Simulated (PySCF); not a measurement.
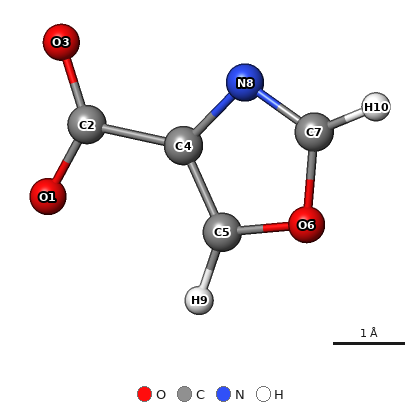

*The structure as given in the input (ball-and-stick view, seen at an oblique angle; atoms are numbered from 1 in the order of the input).*

Bond lengths as drawn: C–C 1.36 to 1.56 Å, C–H 1.07 Å, C–N 1.29 to 1.38 Å and C–O 1.23 to 1.36 Å.

Run report: C4H2NO3 (charge −1), excited-state calculation

System: C4H2NO3, charge −1, SMILES O=C([O-])c1cocn1.
Method: TDA PBE0/pcseg-1, vertical, gas phase, core orbitals frozen in the response (PySCF 2.14.0).

The geometry comes from this level: GFN2-xTB. It belongs to a series of runs on one base structure; here: PBE0/pcseg-1; 1 states, TDA; damp 0.3.

Input
```
{"job": {"kind": "uv", "xc": "PBE0", "basis": "pcseg-1", "nstates": 1, "ntriplets": 2, "tda": true, "scf": {"damp": 0.3}}, "charge": -1, "multiplicity": 1}
O      2.481416    -0.727303     0.256214
C      1.893273     0.300156    -0.113616
O      2.343119     1.377251    -0.502853
C      0.339809     0.149680    -0.056884
C     -0.321568    -0.968360     0.349593
O     -1.666315    -0.748381     0.271855
C     -1.745009     0.514419    -0.186074
N     -0.613992     1.088037    -0.395781
H      0.017406    -1.922125     0.694640
H     -2.719258     0.941280    -0.339622
```

The first line tells a small driver script what to run in PySCF; the rest is the geometry in Å.

Hardware: 1 CPU thread, shared host.

Run as:
```bash
OMP_NUM_THREADS=1 python <driver script> task.json out
```

The program's output
```
damping 0.30 in the first 6 cycles
final grid: 100192 points
cycle   1  E = -433.2988846188  dE =  1.748e+00  |g| = 1.071e+00  |ddm| = 3.730e+00
cycle   2  E = -433.3892934622  dE = -9.041e-02  |g| = 8.852e-01  |ddm| = 2.142e+00
cycle   3  E = -433.4374196289  dE = -4.813e-02  |g| = 7.198e-01  |ddm| = 1.542e+00
cycle   4  E = -433.4645097236  dE = -2.709e-02  |g| = 6.118e-01  |ddm| = 1.236e+00
cycle   5  E = -433.4830073837  dE = -1.850e-02  |g| = 5.225e-01  |ddm| = 1.051e+00
cycle   6  E = -433.3667939539  dE =  1.162e-01  |g| = 9.326e-01  |ddm| = 1.394e+00
cycle   7  E = -433.0939851983  dE =  2.728e-01  |g| = 1.510e+00  |ddm| = 2.146e+00
cycle   8  E = -433.5309849122  dE = -4.370e-01  |g| = 1.311e-01  |ddm| = 1.235e+00
cycle   9  E = -433.5327888333  dE = -1.804e-03  |g| = 8.695e-02  |ddm| = 1.815e-01
cycle  10  E = -433.5343638123  dE = -1.575e-03  |g| = 1.333e-02  |ddm| = 9.866e-02
cycle  11  E = -433.5344040019  dE = -4.019e-05  |g| = 3.496e-03  |ddm| = 1.473e-02
cycle  12  E = -433.5344065477  dE = -2.546e-06  |g| = 1.200e-03  |ddm| = 4.401e-03
cycle  13  E = -433.5344068097  dE = -2.620e-07  |g| = 5.634e-04  |ddm| = 1.511e-03
cycle  14  E = -433.5344068699  dE = -6.020e-08  |g| = 1.332e-04  |ddm| = 6.329e-04
cycle  15  E = -433.5344068732  dE = -3.364e-09  |g| = 6.968e-05  |ddm| = 1.603e-04
cycle  16  E = -433.5344068742  dE = -9.838e-10  |g| = 1.598e-05  |ddm| = 7.593e-05
converged SCF energy = -433.5344068742

Static polarisability (au): isotropic 52.517, principal 27.986 60.718 68.847

Singlet excitations
state   eV       nm        f      main configurations
  1   4.0651    305.0   0.00000   H->L 0.94

Triplet excitations (Tamm-Dancoff, eV): 3.9470 3.9992
```

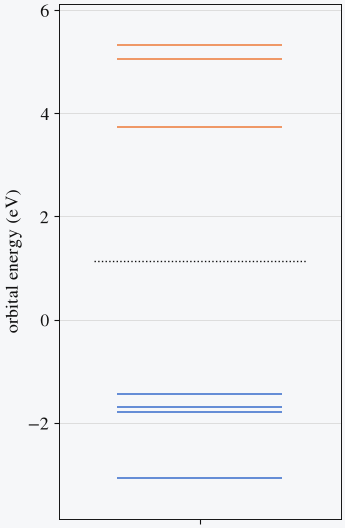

*Orbital energies near the frontier; the dotted line parts filled from empty levels, and levels within 0.02 eV of each other stand side by side.*

Highest filled −1.45 eV, lowest empty 3.73 eV, 5.18 eV apart.

Results in brief

```csv
quantity,value
outcome,converged
total energy,−433.534407 hartree
HOMO,−1.45 eV
LUMO,3.73 eV
mean polarisability,52.52 a.u.
lowest singlet excitation,4.07 eV
wall time,10 s
peak memory,0.59 GiB
```

Notes

Settings chosen away from the usual ones: PBE0/pcseg-1; 1 states, TDA; damp 0.3. The basis has no diffuse functions, and an anion's excited states can lie above the energy that detaches an electron; such roots aren't bound states.

Hardware used: one thread of Arm Neoverse V1. The machine was shared with other jobs.
